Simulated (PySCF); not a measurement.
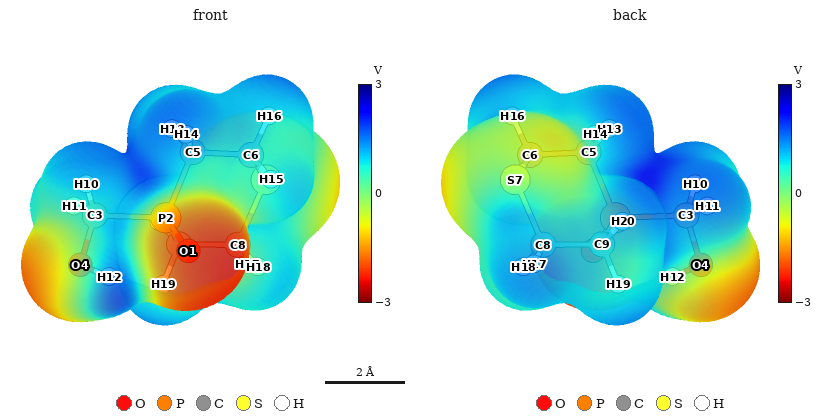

Figure. C5H11O2PS. The electrostatic potential painted on the density surface at 0.004 e/bohr³, seen from the front and from behind; red is negative and blue positive.

Geometry: PBE0-D3(BJ)/def2-SVP.

Method: PySCF, PBE0/pcSseg-1, SCF density, gas phase, non-relativistic.

```json
{"atom": "O", "x (Å)": "1.5861", "y (Å)": "-0.0464", "z (Å)": "-0.9983"}
{"atom": "P", "x (Å)": "0.5077", "y (Å)": "0.0080", "z (Å)": "0.0559"}
{"atom": "C", "x (Å)": "1.2329", "y (Å)": "-0.6331", "z (Å)": "1.6149"}
{"atom": "O", "x (Å)": "2.0774", "y (Å)": "-1.6786", "z (Å)": "1.2458"}
{"atom": "C", "x (Å)": "-0.1796", "y (Å)": "1.6714", "z (Å)": "0.3131"}
{"atom": "C", "x (Å)": "-0.8639", "y (Å)": "2.1420", "z (Å)": "-0.9691"}
{"atom": "S", "x (Å)": "-2.3420", "y (Å)": "1.1803", "z (Å)": "-1.4069"}
{"atom": "C", "x (Å)": "-1.5923", "y (Å)": "-0.4598", "z (Å)": "-1.6376"}
{"atom": "C", "x (Å)": "-0.9420", "y (Å)": "-1.0072", "z (Å)": "-0.3718"}
{"atom": "H", "x (Å)": "1.7615", "y (Å)": "0.2055", "z (Å)": "2.1158"}
{"atom": "H", "x (Å)": "0.4607", "y (Å)": "-1.0004", "z (Å)": "2.3104"}
{"atom": "H", "x (Å)": "2.4757", "y (Å)": "-1.4055", "z (Å)": "0.3995"}
{"atom": "H", "x (Å)": "-0.8852", "y (Å)": "1.6678", "z (Å)": "1.1602"}
{"atom": "H", "x (Å)": "0.6674", "y (Å)": "2.3330", "z (Å)": "0.5613"}
{"atom": "H", "x (Å)": "-0.1467", "y (Å)": "2.1184", "z (Å)": "-1.8055"}
{"atom": "H", "x (Å)": "-1.2183", "y (Å)": "3.1783", "z (Å)": "-0.8646"}
{"atom": "H", "x (Å)": "-2.4180", "y (Å)": "-1.1073", "z (Å)": "-1.9689"}
{"atom": "H", "x (Å)": "-0.8529", "y (Å)": "-0.4181", "z (Å)": "-2.4537"}
{"atom": "H", "x (Å)": "-0.5617", "y (Å)": "-2.0303", "z (Å)": "-0.5295"}
{"atom": "H", "x (Å)": "-1.6585", "y (Å)": "-1.0235", "z (Å)": "0.4653"}
```

### Which sites attract a positive test charge, and which a negative one?

A positive charge is drawn to the negative regions and a negative charge to the positive ones. The most negative region (about −2.3 V, or −53 kcal/mol for a unit charge) lies over O1, the most positive (about +2.1 V, or +48 kcal/mol for a unit charge) over P2 and C3. O1 is a likely acceptor of a hydrogen bond.

### How polar is the molecule by this calculation?

Its dipole moment is 2.97 D.

Timing: the PBE0/pcSseg-1 NMR shielding run behind this (20 atoms in its input) took 95 s (wall time) on one thread (processor not recorded).
